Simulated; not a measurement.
**AgBiBr₄: density, localisation and related maps**

The calculation's input:

```
crystal:
  lattice:
    - [0.0, 4.4398255161, 4.4398255161]
    - [4.4398255161, 0.0, 4.4398255161]
    - [4.4398255161, 4.4398255161, 0.0]
  atoms:
    - { symbol: Ag, position: [0.0, 0.0, 0.0] }
    - { symbol: Bi, position: [0.75, 0.75, 0.75] }
    - { symbol: Br, position: [0.3741203817, 0.8776388548, 0.3741203817] }
    - { symbol: Br, position: [0.3741203817, 0.3741203817, 0.8776388548] }
    - { symbol: Br, position: [0.3741203817, 0.3741203817, 0.3741203817] }
    - { symbol: Br, position: [0.8776388548, 0.3741203817, 0.3741203817] }
basis:
  ecutwfc: 420
kpoints:
  mp_grid: { grid: [8, 8, 8] }
hamiltonian:
  xc: pbe
scf:
  occupations: { method: gaussian, width: 0.1 }
output:
  forces: true
  stress: true
  eigenvalues: true
  write_density: true
  write_potential: true
  elf: true
  volumetric_format: npy
relax:
  adjacent_minimum: "off"
  f_tol: 0.01
  max_steps: 80
  cell: { stress_tol: 0.05 }
```

Launched as:

```sh
dft run input.yaml --threads 1 --pin off --max-ram 2560MiB --backend cpu --events-out ev --progress --plain --runs-dir out
```

Below, planes, directions and counts refer to the conventional cell (a = 8.88 Å, b = 8.88 Å, c = 8.88 Å, α = 90.00°, β = 90.00°, γ = 90.00°).

Space group F-43m; started from the MgInCu4_216 prototype, which need not be the ambient phase.

Level of theory: DFT PBE, scalar-relativistic, plane waves, PAW.

Core electrons are frozen (PAW), and the valence fields are smoothed inside the atomic spheres.

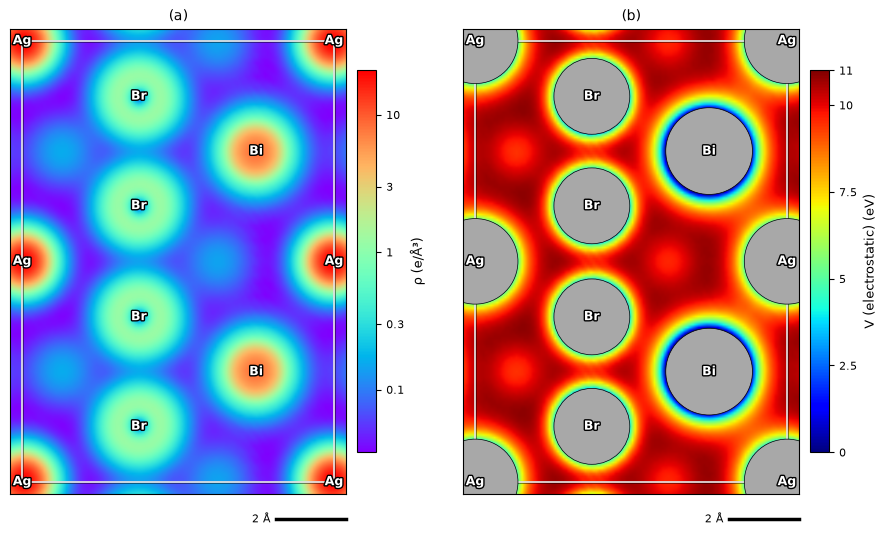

Figure 1. (a) valence charge density (pseudo); (b) electrostatic potential (local pseudopotential plus Hartree) felt by an electron on the (011) plane of the conventional cell. Grey discs cover the atomic cores in the potential map.

Interpret the plot.

Answer.
- Atoms in the plane: Ag, Bi and Br.
- Br–Br (3.12 Å): ρ is about 0.16 e/Å³ halfway.
- Ag–Br (3.68 Å): the density is about 0.05 e/Å³ at the midpoint.
- Bi–Br (3.68 Å): the density is about 0.08 e/Å³ at the midpoint.
- Ag–Bi (3.85 Å): the density is about 0.05 e/Å³ at the midpoint.
- Br–Br (3.16 Å): the density is about 0.14 e/Å³ at the midpoint.
- Between the atoms the lowest density in this plane is 0.03 e/Å³.
- Outside the cores the potential energy rises away from the atoms and is highest about 2.0 Å from the nearest atoms; its zero is arbitrary.

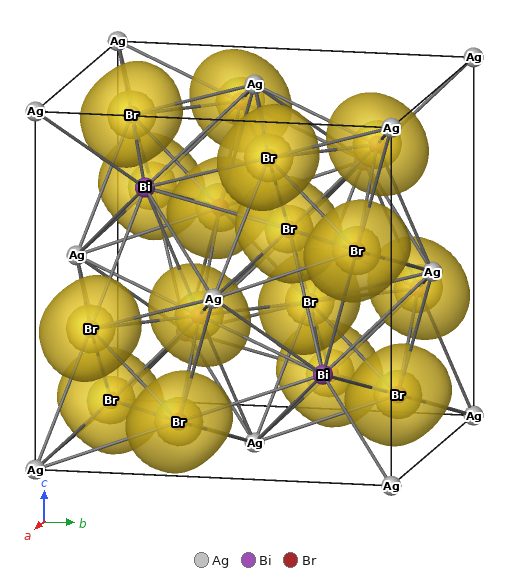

Figure 2. Isosurface of the ELF at 0.65 (yellow), seen slightly off an axis. Core shells and regions of very low density are left out. Sticks mark near contacts.

Where are the electrons localised?

Answer. The ELF exceeds this value in 16 regions wrapped around Br (the valence shell of each), counted in one cell of 24 atoms. Any copies at cell faces, edges or corners count once.


Br–Br (3.12 Å): the ELF is about 0.15 at the midpoint. Ag–Br (3.68 Å): the ELF is about 0.05 at the midpoint; no shared electron pair shows on this line.

Does the calculation make it a metal, or give it a gap?

Answer. It is metallic or semimetallic at this level of theory: no gap opens.

Timing: the PBE cell relaxation behind this (6 atoms in its input) needed 45 s of wall time on one thread of Arm Neoverse V1, with a peak memory of 0.49 GiB. The host was shared with other jobs. The program was a development build.
